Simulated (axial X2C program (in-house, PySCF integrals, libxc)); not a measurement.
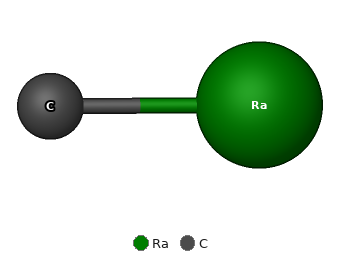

*The molecule at the reference distance of 2.612 Å.*

# Run report: RaC, relativistic diatomic calculation

RaC, single determinant with Ω = 1. Computed at this level: PBE0, two-component X2C with atomic mean-field Coulomb and Gaunt terms, Ra dyall-cv3z, C dyall-v3z (cores contracted) (axial X2C program (in-house, PySCF integrals, libxc)).

The input:
```
{"zs": [88, 6], "q": 0, "bas": ["dyall-cv3z", "dyall-v3z"], "levels": ["PBE0", "HF", "BHandHLYP"], "cc": true, "r0": 2.4, "thr": -2.0, "nmax": 90, "npts": 10, "nst": 2, "ntry": 6}
```

The line is the task of a batch: nuclear charges, charge, bases, the levels to run, a first guess of the distance and further settings. This report covers PBE0 with spin-orbit coupling. The log is that of the reference distance 2.612 Å.

Hardware: 1 thread of Arm Neoverse V1, 24 GiB of memory available, shared host.

Launched within a batch (the task file carries these settings):
```bash
python <driver script> task.json out
```

The program's output:
```
two-component X2C + atomic mean field  PBE0
basis functions 221  fitting functions 1194  grid points 5083
iter        total energy     max residual
   1     -25037.091786065     2.45e+00
   2     -25037.245029743     9.38e-03
   3     -25037.245290785     7.63e-03
   4     -25037.245338771     5.46e-04
   5     -25037.245340603     4.90e-04
   6     -25037.245341656     8.37e-05
   7     -25037.245341726     3.39e-05
   8     -25037.245341748     1.67e-05
   9     -25037.245341753     1.60e-05
converged
one-electron -34247.85021600  Coulomb 9582.84858965  exact exchange -111.56072634  xc functional -341.63054131  nuclear repulsion 106.96997219  atomic mean-field constant -26.02241995
```

The points of the curve:

| R (Å) | E (hartree) | dipole (D; origin at the first atom, positive when the second is positive) | highest filled (eV) | lowest empty (eV) |
| --- | --- | --- | --- | --- |
| 2.272 | −25037.226856 | −2.64 | −3.45 | −1.82 |
| 2.377 | −25037.237594 | −3.09 | −3.53 | −1.85 |
| 2.455 | −25037.242270 | −3.47 | −3.60 | −1.88 |
| 2.534 | −25037.244691 | −3.86 | −3.66 | −1.92 |
| 2.612 | −25037.245342 | −4.25 | −3.73 | −1.97 |
| 2.703 | −25037.244386 | −4.70 | −3.81 | −2.02 |
| 2.795 | −25037.242067 | −5.15 | −3.88 | −2.08 |
| 2.912 | −25037.237713 | −5.72 | −3.97 | −2.15 |
| 3.056 | −25037.231149 | −6.37 | −4.08 | −2.24 |
| 3.265 | −25037.220638 | −7.20 | −4.21 | −2.37 |

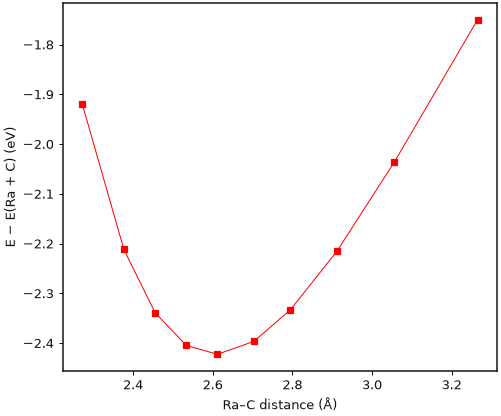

*Energy at 10 bond lengths, for one set of occupations held fixed; the line joins the points.*

A polynomial of degree 6 through 9 points gives rₑ = 2.606 Å, ωₑ = 384.1 cm⁻¹, ωₑxₑ = 1.9 cm⁻¹ and Bₑ = 0.2178 cm⁻¹. The minimum lies 2.42 eV below Ra + C, each computed as one determinant at the same level.

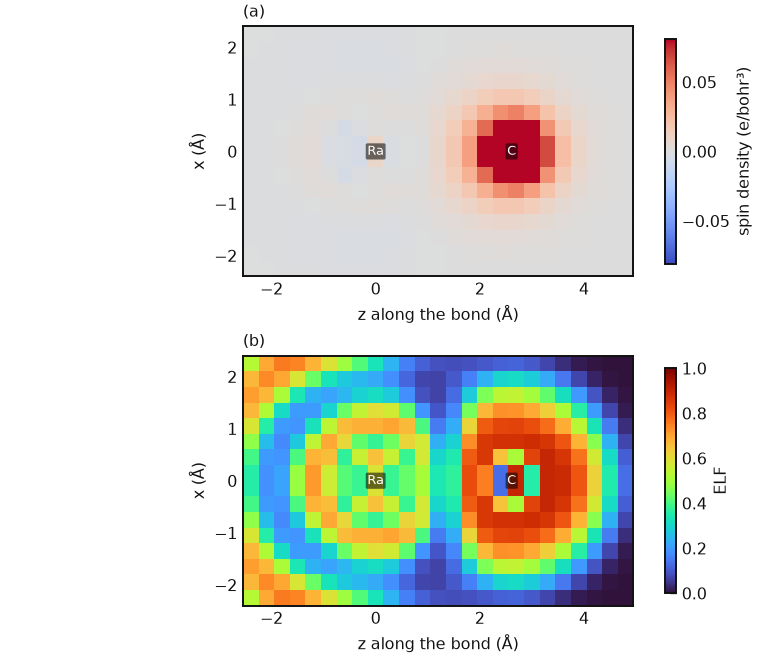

*(a) spin density; (b) electron localisation function, in a plane that holds the axis, at 2.61 Å, on points 0.3 Å apart (one half computed, the other mirrored); the structure near the nuclei is finer than these points.*

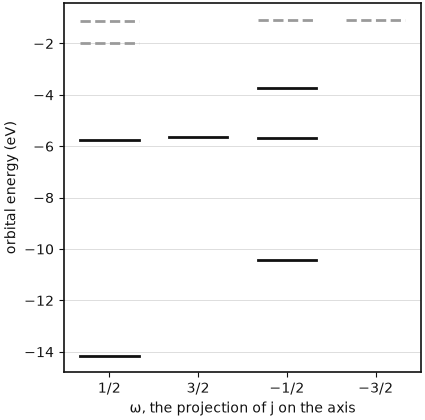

*Orbital energies near the frontier at 2.61 Å, filled (solid) and empty (dashed).*

The highest filled spinor (−1/2; 78 % Ra s, 12 % Ra p) lies at −3.73 eV, the lowest empty one (1/2; 81 % Ra s, 9 % Ra d) at −1.97 eV.

Summary:

| quantity | value |
| --- | --- |
| outcome | converged |
| bond length rₑ | 2.606 Å |
| ωₑ | 384.1 cm⁻¹ |
| energy at the minimum | −25037.24535 hartree |
| depth below the fragments | 2.42 eV |
| wall time | 19 s |
| peak memory | 0.88 GiB |
